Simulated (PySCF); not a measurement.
## Electronic structure of C2H7NOSi3 (SMILES N#C[Si]1(O)[SiH2]C[SiH2]1) in real space

Input file:

```
{"job": {"kind": "nmr", "xc": "PBE0", "basis": "pcSseg-1"}, "charge": 0, "multiplicity": 1}
N      2.490317     0.068313     2.773588
C      1.995377     0.016820     1.739347
Si     1.144615    -0.035813     0.068778
O      2.320636    -0.107298    -1.066192
Si    -0.573490    -1.574818    -0.287504
C     -1.766065    -0.050525    -0.297248
Si    -0.618462     1.498343    -0.119684
H      3.098210     0.444946    -1.076562
H     -0.627802    -2.309241    -1.556394
H     -0.908176    -2.536668     0.768543
H     -2.487188    -0.106651     0.518255
H     -2.371103    -0.010099    -1.202406
H     -1.002958     2.337456     1.020282
H     -0.694589     2.364762    -1.304970
```

Command:

```sh
OMP_NUM_THREADS=1 python probes_run.py task.json out
```

Geometry: GFN2-xTB.

Method: PySCF, PBE0/pcSseg-1, SCF density, gas phase, non-relativistic.

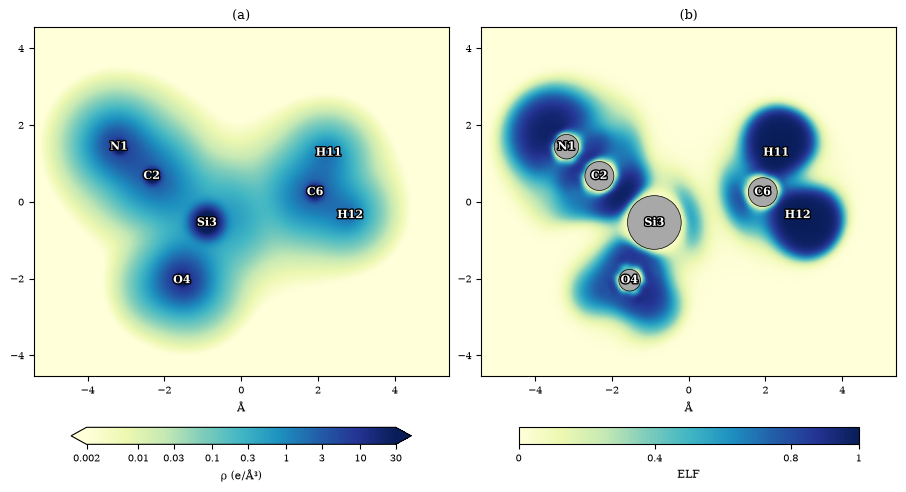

Figure 1. (a) electron density; (b) ELF on the plane of atoms C2, Si3 and O4. Grey discs cover the atomic cores in the ELF map.

Question: What do the fields say about this system?

Answer: The plane passes through N, C, Si, O and H nuclei.
C–N (1.15 Å): ρ is about 3.6 e/Å³ halfway; the ELF peaks at about 0.85 between the atoms; a multiple bond.
Si–O (1.64 Å): ρ is about 1.1 e/Å³ halfway; the ELF peaks at about 0.85 between the atoms: a polar covalent bond.
C–Si (1.88 Å): the density is about 0.88 e/Å³ at the midpoint; the ELF peaks at about 1 between the atoms (a shared electron pair).
C–H (1.09 Å): ρ at the midpoint is about 1.9 e/Å³; the ELF climbs to about 1 towards the hydrogen, as it does in any bond to H (an ordinary covalent bond to hydrogen).
The ELF also peaks beside O4 and N1, away from the bonds: lone-pair regions.

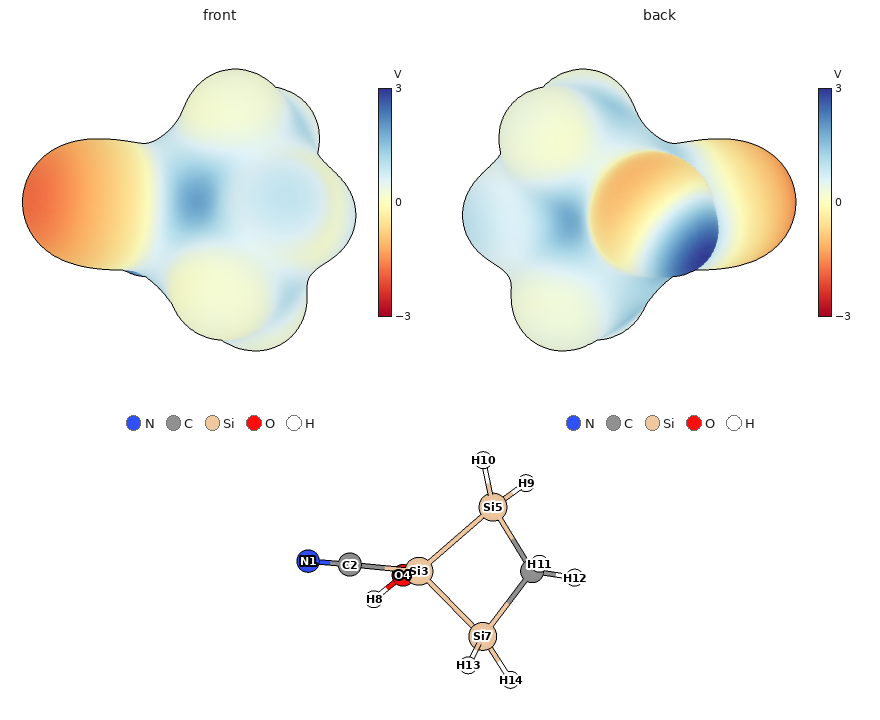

Figure 2. The electrostatic potential painted on the density surface at 0.002 e/bohr³, seen from the front and from behind; red is negative and blue positive. The bare structure is drawn below in the same view.

Question: Where is the surface potential most negative and most positive?

Answer: The most negative region (about −1.8 V) lies over N1, the most positive (about +2.8 V) over H8. N1 is a likely acceptor of a hydrogen bond.

Time and hardware: the PBE0/pcSseg-1 NMR shielding run behind this (14 atoms in its input) took 28 s of wall time on one thread of Arm Neoverse V2, with a peak memory of 0.8 GiB. The host was shared with other jobs.
